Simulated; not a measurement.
# Rh(100) / 2 × (2 Cu(100), 2 Rh(100)) / Rh(100): do interface resistances add?

Wanted: transmission through repeats of Rh(100) / 2 × (2 Cu(100), 2 Rh(100)) / Rh(100).

Main program and level: unnamed code; plane-wave DFT, PBE, PAW files; ballistic transport by layer matching (Landauer), zero bias.

## (1) Set-up

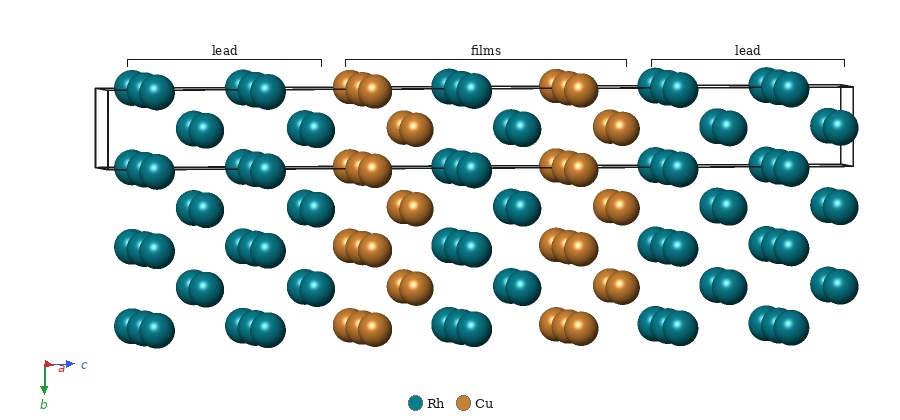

Start, viewed from the side, with the c axis across the page; rhodium blue, copper orange. 2×3×1 cells are drawn. Some periodic images of atoms are drawn too.

The cell holds 14 atoms: 10 Rh and 4 Cu. Its edges and angles: a = 2.689 Å, b = 2.689 Å, c = 25.548 Å, α = 90.0°, β = 90.0°, γ = 90.0°. It derives from Rh and Cu. Regions: lead, 8 atoms (8 Rh); films, 6 atoms (4 Cu and 2 Rh). The structure is stacked along c, and the current runs across the ab planes.

## (2) With 2 films

The film is laid into the lead at the lead's in-plane lattice, and the cell closes on the lead's own image. The mesh across the current, 28×28, is finer than the density's, because channels open and close sharply across the zone. Energies from -1 to 1 eV in steps of 0.036 eV cover the slope of the Fermi function at 300 K, so the program can form a conductance.

The input, input.yaml:

```yaml
crystal:
  lattice:
    - [2.6891977995, 0.0, 0.0]
    - [0.0, 2.6891977995, 0.0]
    - [0.0, 0.0, 25.5477830365]
  atoms:
    - { symbol: Rh, position: [0.0, 0.0, 0.0372155579] }
    - { symbol: Rh, position: [0.5, 0.5, 0.1116466738] }
    - { symbol: Rh, position: [0.0, 0.0, 0.1860777897] }
    - { symbol: Rh, position: [0.5, 0.5, 0.2605089056] }
    - { symbol: Cu, position: [0.0, 0.0, 0.3296855687] }
    - { symbol: Cu, position: [0.5, 0.5, 0.393607779] }
    - { symbol: Rh, position: [0.0, 0.0, 0.4627844421] }
    - { symbol: Rh, position: [0.5, 0.5, 0.5372155579] }
    - { symbol: Cu, position: [0.0, 0.0, 0.606392221] }
    - { symbol: Cu, position: [0.5, 0.5, 0.6703144313] }
    - { symbol: Rh, position: [0.0, 0.0, 0.7394910944] }
    - { symbol: Rh, position: [0.5, 0.5, 0.8139222103] }
    - { symbol: Rh, position: [0.0, 0.0, 0.8883533262] }
    - { symbol: Rh, position: [0.5, 0.5, 0.9627844421] }
kpoints:
  mp_grid: { grid: [14, 14, 1] }
hamiltonian:
  xc: pbe
scf:
  occupations: { method: fermi_dirac, width: 0.1 }
output:
  transmission: { leads: [[0, 1]], kmesh: [28, 28], e_range: [-1.0, 1.0], de: 0.036 }
  write_potential: true
  write_density: true
  volumetric_format: npy
  elf: true
```

Run with:

```console
dft run input.yaml --threads 4 --pin off --max-ram 8192MiB --backend cpu --events-out ev --progress --plain --runs-dir out
```

Numbers of over 12 decimals in the logs are rounded to 6 here.

Log:

```text
Engine: dft, aarch64-unknown-linux-gnu
Pseudopotentials: kind: paw
Pseudopotential: Rh, paw, valence charge 17, recommended cutoff 420 eV (normal), Rh.paw
Pseudopotential: Cu, paw, valence charge 19, recommended cutoff 420 eV (normal), Cu.paw
Functional definition: PBE
  parameter kappa = 0.804
  parameter beta = 0.066725
  exchange = pbe_x(kappa = kappa, mu = beta*pi^2/3)
  correlation = pbe_c(beta = beta)
Crystal: 14 atoms, lattice volume = 184.756 Å³
Basis set: ecut = 420 eV, 3673 PW (Γ)
Bands: 148, of which v1, the nominal top of the filled ones, is band 123 counted from 1 (122 counted from 0)
Symmetry: 16 space group operations
Space group: P4/nmm (ITA 129), of the structure as read, at distance tolerance 5.7e-5 Å
k-points: 36 of 196
Non-local potential: Rh, projectors of the file, l = 0: 3, l = 1: 2, l = 2: 2, l = 3: 1
Non-local potential: Cu, projectors of the file, l = 0: 3, l = 1: 2, l = 2: 3, l = 3: 1
PAW form: soft (Blöchl's): semilocal exchange-correlation on the pseudo side does not see the compensation charge
PAW one-centre angular grid: Rh, 590 points (default); XC on 64 Gauss nodes
PAW one-centre angular grid: Cu, 590 points (default); XC on 64 Gauss nodes
Initial density: superposition of atomic densities (neutral atoms: chi_scale 0, normalization atom), corrected by the library's trained network
Initial wavefunctions: pseudopotential atomic-orbital guess
Functional: x = pbe(κ = 0.804, μ = 0.219515), c = pbe(β = 0.066725)
SCF iter   1: F=—  HF=-90529.511805 eV  |F-HF|=—  |Δ(HF+E_count)|=         —  Δρ=1.62e-2  dr2=1.26e1  ethr=1.77e-3  ⟨swp⟩=4.8  Hψ=15789  notcnv=0  defer=215
preconditioner: auto → Kerker (q_TF=auto, 2.862 Å⁻¹)  [metal: Δε(μ)=0.013 eV  Ē_g=7.530 eV  σ=0.100 eV  W_gap=0.03  n_scr=74 (ndim 8)  ℏωp=31.6 eV  f_vac=0.000  D(μ)=15.75/eV (n_scr^D=198)]
SCF iter   2: F=—  HF=-90529.473379 eV  |F-HF|=—  |Δ(HF+E_count)|=   3.84e-2  Δρ=6.11e-3  dr2=4.37e0  ethr=1.77e-3  ⟨swp⟩=1.0  Hψ=6163  notcnv=0  defer=219
SCF iter   3: F=—  HF=-90529.447107 eV  |F-HF|=—  |Δ(HF+E_count)|=   2.63e-2  Δρ=4.01e-3  dr2=7.95e-1  ethr=1.77e-3  ⟨swp⟩=1.0  Hψ=5034  notcnv=0  defer=219
SCF iter   4: F=—  HF=-90529.439532 eV  |F-HF|=—  |Δ(HF+E_count)|=   7.57e-3  Δρ=1.58e-3  dr2=4.08e-2  ethr=3.23e-4  ⟨swp⟩=1.0  Hψ=5034  notcnv=0  defer=259
SCF iter   5: F=—  HF=-90529.438302 eV  |F-HF|=—  |Δ(HF+E_count)|=   1.23e-3  Δρ=7.27e-4  dr2=7.92e-3  ethr=1.66e-5  ⟨swp⟩=1.0  Hψ=5063  notcnv=0  defer=259
SCF iter   6: F=—  HF=-90529.438211 eV  |F-HF|=—  |Δ(HF+E_count)|=   9.14e-5  Δρ=1.34e-4  dr2=5.79e-5  ethr=3.22e-6  ⟨swp⟩=1.1  Hψ=5254  notcnv=0  defer=260
SCF iter   7: F=—  HF=-90529.438194 eV  |F-HF|=—  |Δ(HF+E_count)|=   1.70e-5  Δρ=8.57e-5  dr2=4.05e-5  ethr=2.35e-8  ⟨swp⟩=2.0  Hψ=8637  notcnv=0  defer=266
SCF iter   8: F=—  HF=-90529.438193 eV  |F-HF|=—  |Δ(HF+E_count)|=   3.77e-7  Δρ=6.55e-5  dr2=8.58e-6  ethr=1.64e-8  ⟨swp⟩=2.0  Hψ=6373  notcnv=0  defer=268
SCF iter   9: F=—  HF=-90529.438193 eV  |F-HF|=—  |Δ(HF+E_count)|=   9.54e-7  Δρ=8.17e-6  dr2=7.08e-7  ethr=3.49e-9  ⟨swp⟩=2.0  Hψ=6386  notcnv=0  defer=268
SCF iter  10: F=-90529.438193 eV  HF=-90529.438193 eV  |F-HF|=7.91e-8  |Δ(HF+E_count)|=   6.54e-8  Δρ=2.52e-6  dr2=8.30e-8  ethr=4.07e-11  ⟨swp⟩=8.1  Hψ=14771  notcnv=0
SCF 1 converged in 10 iterations: F = -90529.438193 eV  dr2 = 8.30e-8
  greatest PAW one-centre occupation: 1.000 electrons in one spin orbital (limit 2), on the Cu atom at site 9 (counted from 0), in its partial waves of l = 0
transmission: 564 of 5640 steps passed
transmission: 1128 of 5640 steps passed
[...]
transmission: 5640 of 5640 steps passed
SCF converged after 10 iterations
Free energy (F): -90529.438193 eV
Harris-Foulkes:  -90529.438193 eV  (|F-HF|=7.91e-8)
Internal energy: -90528.900778 eV  (E = F + TS)
E sigma→0 (E₀):  -90529.169485 eV
Entropy (-TS):   -0.537415 eV (-38.387 meV/atom)
Fermi energy:    20.839221 eV
--- Per-component energies (eV) ---
  E_band       = -2211.804875
  E_kinetic    = 6936.260916
  E_local      = -36692.814393  (includes V_loc(G=0)·N_el)
  E_nonlocal   = 5104.930970
  E_hartree    = 15102.228498
  E_xc         = -2578.969460
  E_vxc        = -3250.377722  (∫ρ·V_xc dr)
  E_paw        = -42518.763835  (= ΣΔE_a)
  E_vpaw       = -4514.283289  (= ΣTr[D̂ρ^β])
  E_aug_tail   = 0.009626  (compensation charges beyond the density's cutoff)
  E_ewald      = -35881.783099
  E_smearing   = -0.537415  (= −TS)
  E_closure    = -0.000000  (closes the sum)
  Σ components = -90529.438193   (vs F -90529.438193, Δ=0.00e0)
--- Band table (eV; the first three rows and the last of 36) ---
  k-point 0: bands = [... 119 lower, 20.2836, 20.5008, 20.5653, 20.6810, 20.6810, 20.8380, 20.8549, 21.0532, ... 21 higher]
  k-point 1: bands = [... 119 lower, 20.2323, 20.2648, 20.3711, 20.4852, 20.6060, 20.6288, 20.7943, 20.9200, ... 21 higher]
  k-point 2: bands = [... 119 lower, 19.9760, 19.9930, 20.1324, 20.1608, 20.4081, 20.4581, 20.8064, 20.8738, ... 21 higher]
  k-point 35: bands = [... 119 lower, 21.8349, 21.8446, 21.8446, 22.0735, 22.0735, 22.1167, 22.1167, 23.0824, ... 21 higher]
--- Transmission ---
  basis      : 69 plane waves across, 47 finite elements along
  points     : 120, standing for a mesh of 28 x 28
  filling    : by the input's occupations and mesh, since the crystals that have channels conduct as metals do. If one of these is a semiconductor, that mesh has misplaced its level
  energies   : 56 from -1.000000 to 0.980000 eV about the Fermi level, 0.036000 eV apart; the leads are filled to 0.000000 eV, and channels, transmission and decay are at 0.008000 eV
  crystal 0  : Rh1, at the sites [0, 1], period 1.9015 Å, over 15.21 Å; its Hamiltonian steps by up to 7.3 meV
    offset         : up to 0.0000 Å between an atom of the period and one for which it stands
    filled         : 15.1 meV under the level at which it is neutral
    channels       : 2.234694e0 a spin
    conductance    : 2.3756e15 S/m² at 300 K; may be off by some 0.0 % by where its bands' edges are placed, 3.5 % from the k-mesh, 0.6 % from the distance to neutral
    slowest decay  : 0.0128 /Å at (0.4286, 0.2857)
  junction   : crystal 0 to crystal 0, 0.70 to 24.34 Å
    transmission   : 5.840951e-1 a spin
    conductance    : 6.0112e14 S/m² at 300 K (6.2702e14 on every other point, 5.9855e14 on every other energy)
    error estimate : 0.4 % from the energy spacing and 0.5 % from band edges of the leads and from resonances (wavevectors taken as independent; lower de), 7.0 % from the k-mesh, 27.2 % from the steps of its leads' Hamiltonians or their offsets (lay more layers), 2.3 % from the distance to neutral
    resistance     : 1.2426e-3 Ω µm² beyond half of each lead's own
```

Run time: 2.9 min. Hardware: 4 threads of Arm Neoverse V2, shared host; peak memory 1.2 GiB; 10 min of CPU time.

Reading the cycles: dr2 is the Hartree energy of the density residual (eV), the measure of convergence; HF is the Harris–Foulkes estimate of the energy, which meets the free energy F at convergence.

Numbers from this step:

| Quantity | Value |
| --- | --- |
| free energy | -90529.4382 eV |
| energy at zero smearing | -90529.1695 eV |
| Fermi energy | 20.84 eV |
| cell area | 7.232 Å² |
| step of the lead's potential | 7.3 meV |
| ballistic conductance of the lead | 2.38e15 S/m² |
| estimated errors of the lead's conductance | 0, 3.5, 0.6 % (band edges, k-mesh, distance from neutral) |
| lead conductance per cell | 2.217 G₀ |
| conductance of the junction | 6.01e14 S/m² |
| junction conductance per cell | 0.5611 G₀ |
| estimated errors of the junction's conductance | 0.4, 0.5, 7, 27.2, 2.3 % (energy step, band edges, k-mesh, leads' steps, distance from neutral) |
| area resistance that the stack adds (contact term taken off, spin by spin) | 1.243 fΩ m² |

Per spin. Transmission, zone mean against energy, zero at the Fermi level:

```csv
energy (eV),"transmission, zone mean"
-1.000,0.668
-0.892,0.629
-0.784,0.552
-0.712,0.459
-0.604,0.450
-0.496,0.391
-0.388,0.421
-0.316,0.434
-0.244,0.454
-0.208,0.438
-0.100,0.48
0.008,0.584
0.044,0.610
0.116,0.600
0.188,0.578
0.296,0.573
0.404,0.551
0.512,0.547
0.584,0.575
0.692,0.565
0.800,0.584
0.908,0.587
```

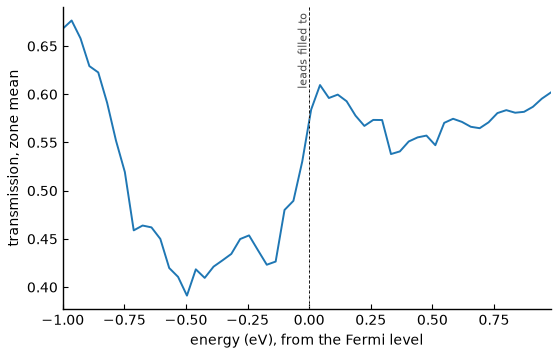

Transmission, zone mean against energy.

Per spin. Open channels, zone mean, lead against energy, zero at the Fermi level:

```csv
energy (eV),"open channels, zone mean, lead"
-1.000,2.13
-0.892,2.15
-0.784,2.16
-0.640,2.06
-0.532,2.02
-0.424,2.03
-0.316,2.15
-0.172,2.07
-0.064,2.13
0.008,2.23
0.044,2.26
0.152,2.30
0.296,2.36
0.404,2.56
0.512,2.19
0.620,1.71
0.764,1.22
0.872,1.02
0.980,0.940
```

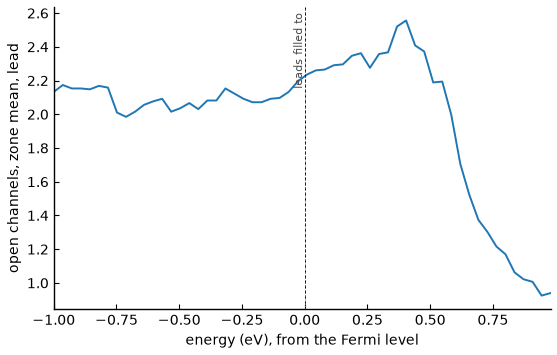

Open channels, zone mean, lead against energy.

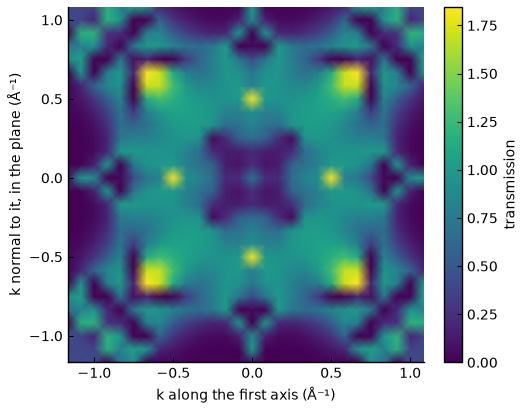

Transmission over k1 and k2. At 0.0080 eV from the Fermi level.

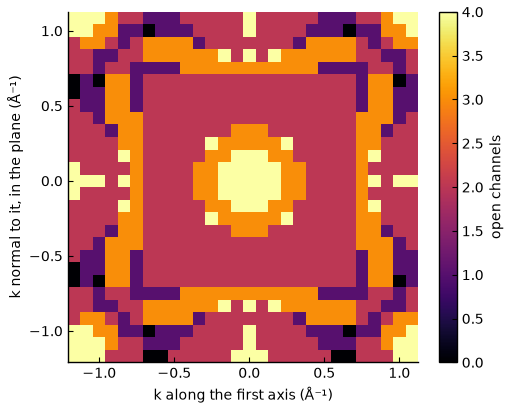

Open channels over k1 and k2. At 0.0080 eV from the Fermi level.

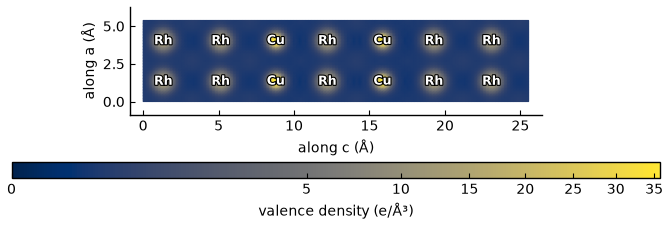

Valence density in the ca plane at fractional y = 0.000, with atoms of Rh and Cu within 0.2 Å of it. It is the smooth field of the valence electrons, not physical close to the nuclei. The map starts off the cell's origin, so that atoms lie inside it. The colour scale is stretched toward low values.

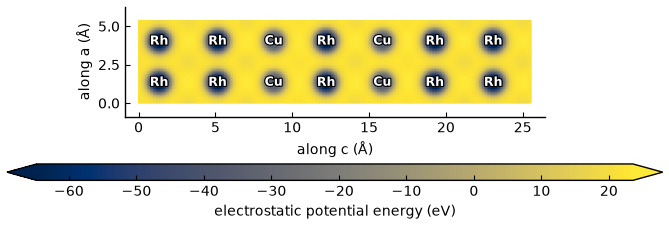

Electrostatic potential energy in the ca plane at fractional y = 0.000, with atoms of Rh and Cu within 0.2 Å of it. With pseudopotentials it is smooth inside the atoms' cores, unlike the true potential. The map starts off the cell's origin, so that atoms lie inside it.

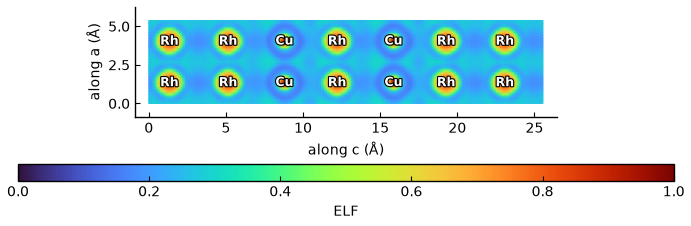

ELF in the ca plane at fractional y = 0.000, with atoms of Rh and Cu within 0.2 Å of it. It is the smooth field of the valence electrons, not physical close to the nuclei. The map starts off the cell's origin, so that atoms lie inside it.

The lead's potential steps by 7.3 meV from period to period, small in itself. The program estimates the junction's conductance to 7 % from the k-mesh, 2.3 % from the leads' distance from neutral and 27 % from their steps; more lead layers would test the latter.

By hand: 1/G − 1/G_lead = 1/0.6011 − 1/2.376 = 1.24 fΩ m² with G in 10¹⁵ S/m².

## (3) With 3 films, bilayers 3

The stack now holds 3 films; the k-mesh follows the cell, and the energies span -0.27 to 0.27 eV.

System of this step: Rh(100) / 3 × (2 Cu(100), 2 Rh(100)) / Rh(100). The cell holds 18 atoms: 12 Rh and 6 Cu. Its edges and angles: a = 2.689 Å, b = 2.689 Å, c = 32.617 Å, α = 90.0°, β = 90.0°, γ = 90.0°. It derives from Rh and Cu. Regions: lead, 8 atoms (8 Rh); films, 10 atoms (6 Cu and 4 Rh). The structure is stacked along c, and the current runs across the ab planes.

The input, input.yaml:

```yaml
crystal:
  lattice:
    - [2.6891977995, 0.0, 0.0]
    - [0.0, 2.6891977995, 0.0]
    - [0.0, 0.0, 32.6170245548]
  atoms:
    - { symbol: Rh, position: [0.0, 0.0, 0.0291496546] }
    - { symbol: Rh, position: [0.5, 0.5, 0.0874489638] }
    - { symbol: Rh, position: [0.0, 0.0, 0.145748273] }
    - { symbol: Rh, position: [0.5, 0.5, 0.2040475822] }
    - { symbol: Cu, position: [0.0, 0.0, 0.258231261] }
    - { symbol: Cu, position: [0.5, 0.5, 0.3082993092] }
    - { symbol: Rh, position: [0.0, 0.0, 0.3624829879] }
    - { symbol: Rh, position: [0.5, 0.5, 0.4207822971] }
    - { symbol: Cu, position: [0.0, 0.0, 0.4749659759] }
    - { symbol: Cu, position: [0.5, 0.5, 0.5250340241] }
    - { symbol: Rh, position: [0.0, 0.0, 0.5792177029] }
    - { symbol: Rh, position: [0.5, 0.5, 0.6375170121] }
    - { symbol: Cu, position: [0.0, 0.0, 0.6917006908] }
    - { symbol: Cu, position: [0.5, 0.5, 0.741768739] }
    - { symbol: Rh, position: [0.0, 0.0, 0.7959524178] }
    - { symbol: Rh, position: [0.5, 0.5, 0.854251727] }
    - { symbol: Rh, position: [0.0, 0.0, 0.9125510362] }
    - { symbol: Rh, position: [0.5, 0.5, 0.9708503454] }
kpoints:
  mp_grid: { grid: [14, 14, 1] }
hamiltonian:
  xc: pbe
scf:
  occupations: { method: fermi_dirac, width: 0.1 }
output:
  transmission:
    leads: [[0, 1]]
    kmesh: [28, 28]
    e_range: [-0.27, 0.27]
    de: 0.036
  write_potential: true
  write_density: true
  volumetric_format: npy
```

Log:

```text
[...]
Crystal: 18 atoms, lattice volume = 235.879 Å³
Basis set: ecut = 420 eV, 4665 PW (Γ)
Bands: 191, of which v1, the nominal top of the filled ones, is band 159 counted from 1 (158 counted from 0)
Symmetry: 16 space group operations
[...]
k-points: 36 of 196
[...]
--- Transmission ---
  basis      : 69 plane waves across, 56 finite elements along
  points     : 120, standing for a mesh of 28 x 28
[...]
filled         : 16.4 meV under the level at which it is neutral
    channels       : 2.255102e0 a spin
[...]
slowest decay  : 0.0116 /Å at (0.4286, 0.2857)
  junction   : crystal 0 to crystal 0, 0.70 to 31.41 Å
    transmission   : 5.048531e-1 a spin
[...]
resistance     : 1.4364e-3 Ω µm² beyond half of each lead's own
[key lines of the parts left out:]
SCF converged after 11 iterations
Free energy (F): -116585.426250 eV
Fermi energy:    20.569756 eV
```

Elapsed: 2.1 min, on 4 threads; peak memory 1.8 GiB.

This step gave:

* free energy: -116585.4263 eV
* energy at zero smearing: -116585.0839 eV
* Fermi energy: 20.57 eV
* step of the lead's potential: 7.4 meV
* ballistic conductance of the lead: 2.37e15 S/m²
* estimated errors of the lead's conductance: 0, 3.5, 0.7 % (band edges, k-mesh, distance from neutral)
* lead conductance per cell: 2.216 G₀
* conductance of the junction: 5.38e14 S/m²
* junction conductance per cell: 0.5025 G₀
* estimated errors of the junction's conductance: 0.6, 0.7, 7.8, 10.5, 2.1 % (energy step, band edges, k-mesh, leads' steps, distance from neutral)
* area resistance that the stack adds (contact term taken off, spin by spin): 1.436 fΩ m²

Per spin. Transmission, zone mean against energy, zero at the Fermi level:

```csv
energy (eV),"transmission, zone mean"
-0.270,0.353
-0.234,0.349
-0.198,0.341
-0.162,0.360
-0.126,0.403
-0.090,0.437
-0.054,0.474
-0.018,0.512
0.018,0.505
0.054,0.554
0.090,0.574
0.126,0.559
0.162,0.523
0.198,0.531
0.234,0.506
0.270,0.526
```

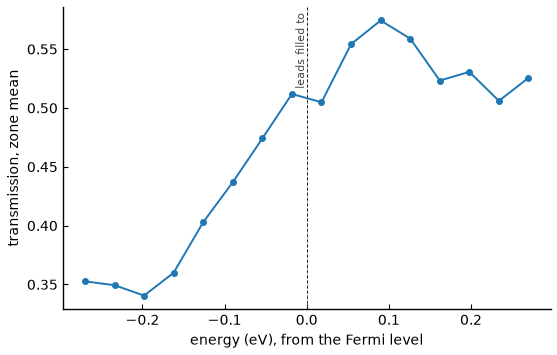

Transmission, zone mean, plotted against energy.

The conductance of the junction is 5.4e14 S/m², 10 % under the 6.0e14 S/m² of the last finished run, no more than the error estimates, leads' steps apart, of 7 and 7.8 % together. The estimate from the leads' steps, 10 %, is larger still.

[end of part 1 of 2]

[Logs are printed without paths, hosts, clocks, repeated set-up lines and the standing remarks that a program may print on its own settings, such as how far it seeks lower states.]

[Hosts, paths, dates, database ids (printed as entryN), source tags and the programs' standing remarks are cut or masked in the printed files.]
